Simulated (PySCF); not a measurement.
## Geometry relaxation, with input and output: CH₈FNO₂Si₂

System: CH₈FNO₂Si₂, SMILES OC(F)(N[SiH3])O[SiH3].
Method: PBE0-D3(BJ)/def2-SVP geometry optimisation, gas phase (PySCF 2.14.0).

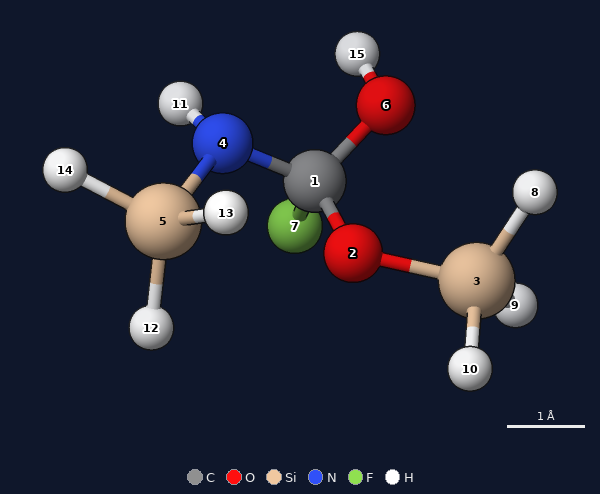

Figure 1. The input geometry (ball-and-stick view, seen at a tilt; atoms are numbered from 1 in the order of the input).

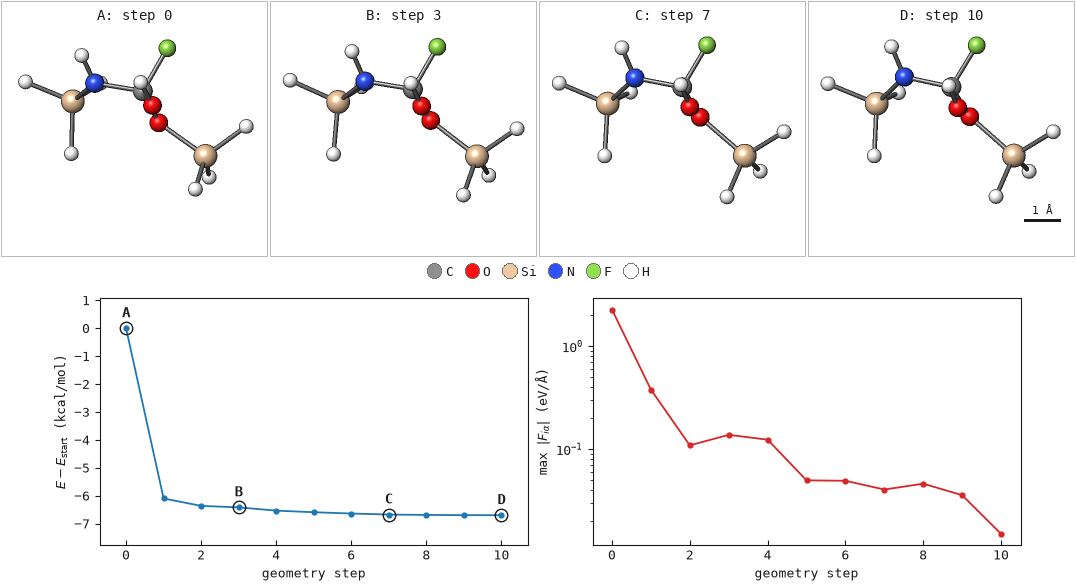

Figure 2. Frames of the relaxation (ball-and-stick view, seen at a tilt) above the curves, on which the letters mark them (steps are counted from 0).

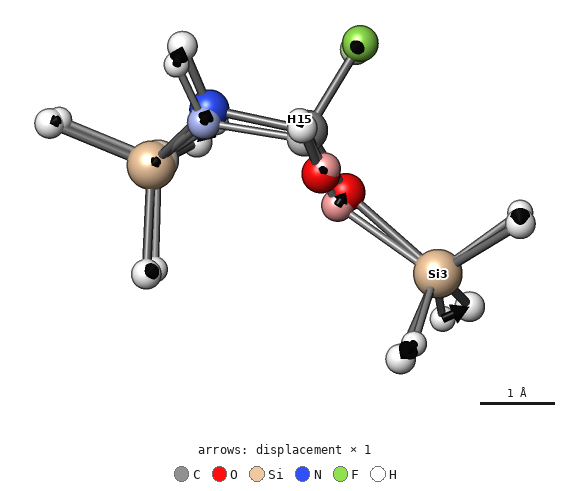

Figure 3. Start (faint) and end (solid) with the displacements as black arrows, at true length (ball-and-stick view, seen at a tilt). The two geometries are laid on each other by the best rigid fit. Over 10 geometry steps the energy falls by 6.70 kcal/mol. The largest force component goes from 2.3 to 0.015 eV/Å. H8 moves most after the best rigid fit: 0.42 Å. Largest moves by element: H 0.42 Å, N 0.24 Å, F 0.23 Å, O 0.21 Å, Si 0.13 Å, C 0.12 Å. Among the contacts that change: O2–Si3 1.647 → 1.700 Å, N4–H11 0.972 → 1.013 Å, Si3–H10 1.447 → 1.487 Å, Si5–H12 1.456 → 1.493 Å. Among the angles that change: C1–N4–Si5 115.6° → 122.2°, O2–Si3–H10 97.7° → 103.1°, H8–Si3–H10 115.1° → 110.0°. (Atoms are counted from 1 in the order of the input.)

The input that produced these results follows, with the program's output.

### Input file
```
{"job": {"xc": "PBE0", "basis": "def2-SVP", "d3": "d3bj", "grid": 2, "kind": "geom", "shake": 0.01}, "charge": 0, "multiplicity": 1}
C      0.738193    -0.183354    -0.236740
O     -0.220295    -0.225868     0.703408
Si     0.115093    -0.093260     2.310743
N      0.187545     0.245858    -1.448067
Si    -1.581068     0.133226    -1.571080
O      1.778854     0.600225     0.176623
F      1.266314    -1.481720    -0.410899
H      0.620067     1.265480     2.610962
H      1.130845    -1.085848     2.710925
H     -1.213118    -0.378334     2.810212
H      0.740077     0.100583    -2.234799
H     -2.088185    -1.184941    -1.217880
H     -2.151483     1.194463    -0.708991
H     -1.791040     0.441259    -2.974156
H      2.457276     0.626861    -0.505593
```

The first line tells a small driver script what to run in PySCF; the rest is the geometry in Å.

Launch command:
```bash
OMP_NUM_THREADS=1 python <driver script> task.json out
```

### What the program printed
```
step   0  E = -925.95066123  max force = 0.044315
step   1  E = -925.96037686  max force = 0.007403
step   2  E = -925.96080006  max force = 0.002128
step   3  E = -925.96088671  max force = 0.002690
step   4  E = -925.96107192  max force = 0.002416
step   5  E = -925.96116258  max force = 0.000973
step   6  E = -925.96123714  max force = 0.000963
step   7  E = -925.96129610  max force = 0.000791
step   8  E = -925.96131714  max force = 0.000902
step   9  E = -925.96132900  max force = 0.000698
step  10  E = -925.96133133  max force = 0.000293
optimisation converged
```

### Trajectory as extended XYZ (Å, eV, eV/Å), 11 frames, from step=0 to step=10
```
15
Properties=species:S:1:pos:R:3:forces:R:3 step=0 energy=-25196.40088
C     0.7382   -0.1834   -0.2367    0.8737  -0.3719  -1.2195
O    -0.2203   -0.2259    0.7034   -0.0633  -0.0869  -1.3520
Si    0.1151   -0.0933    2.3107    0.6196   0.3003   0.9415
N     0.1875    0.2459   -1.4481   -2.2788   0.0834   1.6070
Si   -1.5811    0.1332   -1.5711    1.1083   0.6950   0.4276
O     1.7789    0.6002    0.1766    0.2891   0.0890   0.7041
F     1.2663   -1.4817   -0.4109   -0.1555   0.3404   0.2182
H     0.6201    1.2655    2.6110   -0.1137   0.1490   0.2182
H     1.1308   -1.0858    2.7109    0.0993  -0.2284   0.1622
H    -1.2131   -0.3783    2.8102   -0.5993  -0.0821   0.6963
H     0.7401    0.1006   -2.2348    1.2397  -0.3843  -1.7100
H    -2.0882   -1.1849   -1.2179   -0.3754  -0.5953   0.1004
H    -2.1515    1.1945   -0.7090   -0.2908   0.0262   0.0153
H    -1.7910    0.4413   -2.9742   -0.3420   0.1041  -0.8048
H     2.4573    0.6269   -0.5056   -0.0108  -0.0385  -0.0043
15
Properties=species:S:1:pos:R:3:forces:R:3 step=1 energy=-25196.66525
C     0.7867   -0.1928   -0.2745   -0.2073   0.2271   0.3807
O    -0.1600   -0.2414    0.7028   -0.0652  -0.0169   0.2085
Si    0.1489   -0.1021    2.3765    0.0256  -0.0043  -0.3067
N     0.1565    0.2055   -1.4714    0.1042  -0.0597  -0.0077
Si   -1.5901    0.1682   -1.6329   -0.1042  -0.0700   0.1286
O     1.8026    0.6269    0.1712   -0.0202   0.0559  -0.0463
F     1.3399   -1.4451   -0.4315    0.0822  -0.1861  -0.1207
H     0.5647    1.2811    2.7322    0.0360  -0.0176  -0.0005
H     1.1645   -1.1102    2.7887    0.0265   0.0482   0.0063
H    -1.1571   -0.4000    3.0192   -0.0418  -0.0408  -0.0655
H     0.7179    0.0280   -2.2957    0.0032   0.0075  -0.0817
H    -2.1939   -1.1595   -1.3046    0.0033   0.0127  -0.0113
H    -2.2558    1.2095   -0.7993    0.0517   0.0191  -0.0319
H    -1.8408    0.4504   -3.0773    0.0480   0.0314  -0.0235
H     2.5034    0.6584   -0.4880    0.0580  -0.0063  -0.0283
15
Properties=species:S:1:pos:R:3:forces:R:3 step=2 energy=-25196.67677
C     0.7845   -0.2025   -0.2698   -0.0233   0.1094  -0.0243
O    -0.1693   -0.2626    0.6974    0.0728   0.0118   0.0130
Si    0.1412   -0.1019    2.3603   -0.0138  -0.0127  -0.0475
N     0.1633    0.1917   -1.4716   -0.0199  -0.0503  -0.0233
Si   -1.5854    0.1759   -1.6110   -0.0431   0.0045   0.0035
O     1.7969    0.6250    0.1717   -0.0524  -0.0233   0.0630
F     1.3461   -1.4552   -0.4384    0.0645  -0.0630   0.0213
H     0.4976    1.2987    2.7109    0.0150  -0.0032   0.0024
H     1.2058   -1.0547    2.7777    0.0184   0.0258   0.0063
H    -1.1571   -0.4648    2.9871   -0.0015  -0.0143  -0.0106
H     0.7175    0.0077   -2.3011   -0.0138   0.0012   0.0139
H    -2.2141   -1.1359   -1.2695    0.0031   0.0093  -0.0080
H    -2.2131    1.2444   -0.7854    0.0045   0.0158  -0.0071
H    -1.8283    0.4575   -3.0579   -0.0005   0.0115  -0.0094
H     2.5017    0.6536   -0.4849   -0.0101  -0.0224   0.0069
15
Properties=species:S:1:pos:R:3:forces:R:3 step=3 energy=-25196.67913
C     0.7720   -0.2303   -0.2470   -0.1218  -0.0670  -0.0836
O    -0.1680   -0.3165    0.7272   -0.0077   0.0108  -0.1383
Si    0.1707   -0.1061    2.3718   -0.0069  -0.0205   0.1318
N     0.1371    0.1464   -1.4483    0.0858  -0.1011  -0.1041
Si   -1.6070    0.2007   -1.6430    0.1287   0.0525   0.0091
O     1.7657    0.6204    0.1903    0.0086   0.0150  -0.0032
F     1.3693   -1.4722   -0.4194   -0.0147   0.0931  -0.0057
H     0.4193    1.3236    2.6967   -0.0176   0.0127   0.0114
H     1.3285   -0.9477    2.7778    0.0026  -0.0071   0.0165
H    -1.0817   -0.5789    3.0199    0.0248   0.0171   0.0416
H     0.6974   -0.0423   -2.2733   -0.0293   0.0179   0.0144
H    -2.3101   -1.0768   -1.3232    0.0027  -0.0009   0.0159
H    -2.2031    1.3095   -0.8488   -0.0258  -0.0024   0.0347
H    -1.7748    0.4927   -3.1001   -0.0186  -0.0134   0.0242
H     2.4719    0.6543   -0.4653   -0.0107  -0.0067   0.0353
15
Properties=species:S:1:pos:R:3:forces:R:3 step=4 energy=-25196.68417
C     0.7750   -0.2354   -0.2631    0.0693  -0.0938  -0.0570
O    -0.1730   -0.3247    0.7027   -0.0776  -0.0059  -0.1242
Si    0.1505   -0.1054    2.3515    0.0245   0.0010   0.1192
N     0.1553    0.1447   -1.4707   -0.0064  -0.0915   0.0303
Si   -1.5917    0.2066   -1.6180    0.0317   0.0683  -0.0283
O     1.7614    0.6124    0.1949    0.0374   0.0705  -0.0172
F     1.3778   -1.4751   -0.4300   -0.0327   0.0668  -0.0323
H     0.3684    1.3300    2.6751   -0.0229   0.0068   0.0006
H     1.3240   -0.9194    2.7696   -0.0097  -0.0131   0.0028
H    -1.0931   -0.6003    2.9994    0.0123   0.0112   0.0196
H     0.7063   -0.0477   -2.3004   -0.0026  -0.0037   0.0426
H    -2.2892   -1.0671   -1.2727    0.0002  -0.0030   0.0020
H    -2.1618    1.3188   -0.8076   -0.0168  -0.0076   0.0130
H    -1.8035    0.4951   -3.0695   -0.0174  -0.0065   0.0102
H     2.4807    0.6444   -0.4458    0.0106   0.0005   0.0188
15
Properties=species:S:1:pos:R:3:forces:R:3 step=5 energy=-25196.68663
C     0.7844   -0.2428   -0.2715    0.0485  -0.0455  -0.0477
O    -0.1688   -0.3380    0.6903    0.0054  -0.0053   0.0280
Si    0.1387   -0.1089    2.3452    0.0226   0.0110   0.0277
N     0.1614    0.1310   -1.4772   -0.0442  -0.0321  -0.0393
Si   -1.5856    0.2160   -1.6067    0.0042   0.0379   0.0100
O     1.7634    0.6159    0.1870   -0.0178   0.0169   0.0378
F     1.3954   -1.4759   -0.4420   -0.0021   0.0500   0.0153
H     0.3252    1.3322    2.6651   -0.0091  -0.0003  -0.0100
H     1.3220   -0.9013    2.7772   -0.0067  -0.0080  -0.0097
H    -1.0976   -0.6197    2.9939   -0.0030  -0.0015  -0.0040
H     0.7075   -0.0665   -2.3079    0.0076  -0.0033   0.0073
H    -2.2911   -1.0500   -1.2491   -0.0059  -0.0026  -0.0066
H    -2.1375    1.3322   -0.7879   -0.0018  -0.0057  -0.0021
H    -1.8189    0.5031   -3.0545    0.0002   0.0027  -0.0024
H     2.4888    0.6497   -0.4463    0.0020  -0.0143  -0.0041
15
Properties=species:S:1:pos:R:3:forces:R:3 step=6 energy=-25196.68866
C     0.7866   -0.2591   -0.2742    0.0417  -0.0228  -0.0061
O    -0.1656   -0.3697    0.6877    0.0148  -0.0108   0.0413
Si    0.1370   -0.1139    2.3416    0.0145   0.0151  -0.0164
N     0.1601    0.1013   -1.4816   -0.0495  -0.0182  -0.0358
Si   -1.5835    0.2330   -1.6037   -0.0027   0.0208   0.0153
O     1.7479    0.6192    0.1878   -0.0126   0.0182   0.0328
F     1.4225   -1.4780   -0.4442   -0.0044   0.0285   0.0155
H     0.2606    1.3376    2.6454   -0.0009  -0.0033  -0.0076
H     1.3528   -0.8521    2.7785   -0.0055  -0.0086  -0.0083
H    -1.0747   -0.6692    2.9998   -0.0071  -0.0030  -0.0069
H     0.7037   -0.1024   -2.3120    0.0083  -0.0029  -0.0022
H    -2.3212   -1.0133   -1.2418   -0.0051  -0.0016  -0.0071
H    -2.1034    1.3630   -0.7823    0.0037  -0.0042  -0.0011
H    -1.8176    0.5251   -3.0501    0.0041   0.0048  -0.0057
H     2.4820    0.6554   -0.4353    0.0006  -0.0121  -0.0079
15
Properties=species:S:1:pos:R:3:forces:R:3 step=7 energy=-25196.69027
C     0.7892   -0.2792   -0.2758   -0.0043   0.0254   0.0246
O    -0.1605   -0.4112    0.6864    0.0084  -0.0184   0.0407
Si    0.1379   -0.1219    2.3363   -0.0090   0.0099  -0.0380
N     0.1551    0.0578   -1.4864   -0.0043  -0.0201  -0.0186
Si   -1.5814    0.2534   -1.5998   -0.0098   0.0067   0.0082
O     1.7219    0.6312    0.1882   -0.0004  -0.0003  -0.0011
F     1.4621   -1.4760   -0.4408    0.0048   0.0044   0.0026
H     0.1952    1.3381    2.6178    0.0092  -0.0037   0.0023
H     1.3845   -0.8030    2.7776   -0.0006  -0.0051  -0.0009
H    -1.0470   -0.7212    3.0054   -0.0048  -0.0002  -0.0035
H     0.6957   -0.1540   -2.3165    0.0022   0.0009  -0.0052
H    -2.3650   -0.9647   -1.2377   -0.0010  -0.0002  -0.0049
H    -2.0556    1.3992   -0.7724    0.0048  -0.0013   0.0020
H    -1.8113    0.5574   -3.0446    0.0026   0.0042  -0.0030
H     2.4667    0.6709   -0.4221    0.0022  -0.0023  -0.0052
15
Properties=species:S:1:pos:R:3:forces:R:3 step=8 energy=-25196.69084
C     0.7894   -0.2841   -0.2753   -0.0132   0.0464   0.0188
O    -0.1582   -0.4248    0.6882    0.0143  -0.0112   0.0117
Si    0.1398   -0.1266    2.3363   -0.0160   0.0041  -0.0317
N     0.1516    0.0381   -1.4884    0.0027  -0.0205   0.0004
Si   -1.5815    0.2593   -1.6002   -0.0054   0.0036   0.0026
O     1.7091    0.6424    0.1848   -0.0032  -0.0031  -0.0004
F     1.4804   -1.4698   -0.4352    0.0071  -0.0214  -0.0023
H     0.1918    1.3344    2.6119    0.0104  -0.0023   0.0052
H     1.3880   -0.8036    2.7796    0.0026  -0.0004   0.0006
H    -1.0433   -0.7277    3.0074   -0.0019   0.0014  -0.0024
H     0.6920   -0.1766   -2.3178   -0.0003   0.0016  -0.0005
H    -2.3837   -0.9477   -1.2418    0.0008  -0.0002  -0.0022
H    -2.0374    1.4091   -0.7681    0.0036  -0.0001   0.0024
H    -1.8076    0.5712   -3.0440    0.0008   0.0027  -0.0001
H     2.4569    0.6834   -0.4218   -0.0024  -0.0005  -0.0021
15
Properties=species:S:1:pos:R:3:forces:R:3 step=9 energy=-25196.69116
C     0.7901   -0.2869   -0.2753   -0.0207   0.0359   0.0009
O    -0.1567   -0.4337    0.6876    0.0026  -0.0084   0.0039
Si    0.1398   -0.1303    2.3341   -0.0106  -0.0014  -0.0031
N     0.1495    0.0217   -1.4904    0.0114  -0.0123   0.0010
Si   -1.5808    0.2628   -1.5987   -0.0005   0.0025  -0.0011
O     1.6983    0.6527    0.1821    0.0025  -0.0161  -0.0079
F     1.4950   -1.4651   -0.4297    0.0083  -0.0117  -0.0011
H     0.2004    1.3306    2.6077    0.0048  -0.0002   0.0037
H     1.3841   -0.8131    2.7804    0.0020   0.0019   0.0010
H    -1.0474   -0.7243    3.0043    0.0001   0.0027  -0.0004
H     0.6897   -0.1944   -2.3195   -0.0006   0.0015   0.0018
H    -2.3964   -0.9364   -1.2443    0.0008   0.0002  -0.0006
H    -2.0206    1.4139   -0.7599    0.0004   0.0008   0.0008
H    -1.8058    0.5837   -3.0408   -0.0008   0.0008   0.0015
H     2.4480    0.6956   -0.4221    0.0003   0.0037  -0.0007
15
Properties=species:S:1:pos:R:3:forces:R:3 step=10 energy=-25196.69123
C     0.7898   -0.2863   -0.2750   -0.0021   0.0151  -0.0028
O    -0.1567   -0.4330    0.6882    0.0034   0.0012  -0.0058
Si    0.1394   -0.1309    2.3348   -0.0031  -0.0020   0.0034
N     0.1494    0.0197   -1.4907    0.0006  -0.0050   0.0030
Si   -1.5806    0.2630   -1.5993    0.0019   0.0017  -0.0005
O     1.6981    0.6538    0.1804   -0.0018  -0.0062   0.0014
F     1.4959   -1.4645   -0.4278    0.0020  -0.0116  -0.0015
H     0.2097    1.3293    2.6101    0.0013   0.0004   0.0004
H     1.3795   -0.8209    2.7821    0.0005   0.0015   0.0002
H    -1.0521   -0.7177    3.0035    0.0001   0.0018  -0.0004
H     0.6900   -0.1964   -2.3195    0.0005   0.0004   0.0021
H    -2.3973   -0.9362   -1.2471    0.0000   0.0004   0.0001
H    -2.0192    1.4131   -0.7584    0.0001   0.0007   0.0001
H    -1.8055    0.5864   -3.0408   -0.0003   0.0004   0.0008
H     2.4468    0.6974   -0.4250   -0.0029   0.0012  -0.0006
```

### Summary

```csv
quantity,value
outcome,converged
total energy,−925.961331 hartree
dipole moment,1.78 D
point group,C1
hardware,"1 CPU thread, shared host"
wall time,3.7 min
peak memory,0.77 GiB
```

Hardware used: one thread of Arm Neoverse N1. The machine was shared with other jobs.
